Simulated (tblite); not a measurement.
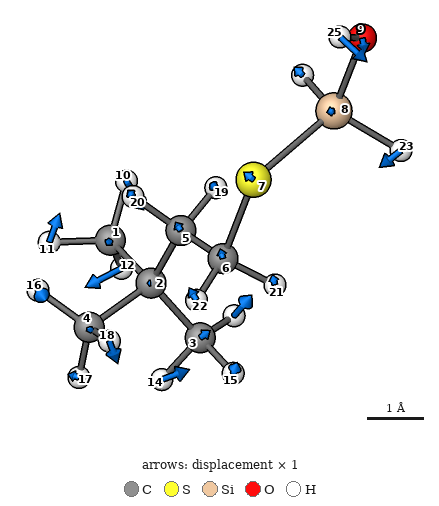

This is a relaxation of C$_{6}$H$_{16}$OSSi. The starting structure is drawn; blue arrows show the displacements, at their true length. The two geometries are superimposed by the best rigid fit.

Style: ball-and-stick. Shown from a free direction.

Computed with GFN2-xTB geometry optimisation, gas phase in tblite 0.8.0. 

### Atoms of which element are displaced furthest, and by how much?

Hydrogen: up to 0.88 Å, against 0.30 Å for oxygen.

### What happened in the run?

The energy falls by 1.324 eV in 148 geometry steps. The atom that moves furthest after the best rigid fit is an H atom (0.88 Å). Largest moves by element: H 0.88 Å, O 0.30 Å, S 0.25 Å, C 0.25 Å, Si 0.16 Å. Some distances before and after: O–Si 1.720 → 1.616 Å, C–C 1.467 → 1.541 Å, C–H 1.135 → 1.088 Å, C–C 1.482 → 1.519 Å. Among the angles between lasting bonds that change: C–S–Si 113.8° → 101.7°, C–C–C 120.1° → 110.8°, H–Si–H 106.2° → 114.0°. Among other motions, groups turn about C–C by about 45°, O–Si by about 30°, C–C by about 25°. The run took 1.6 s on 1 thread of Arm Neoverse V1, on a shared host.
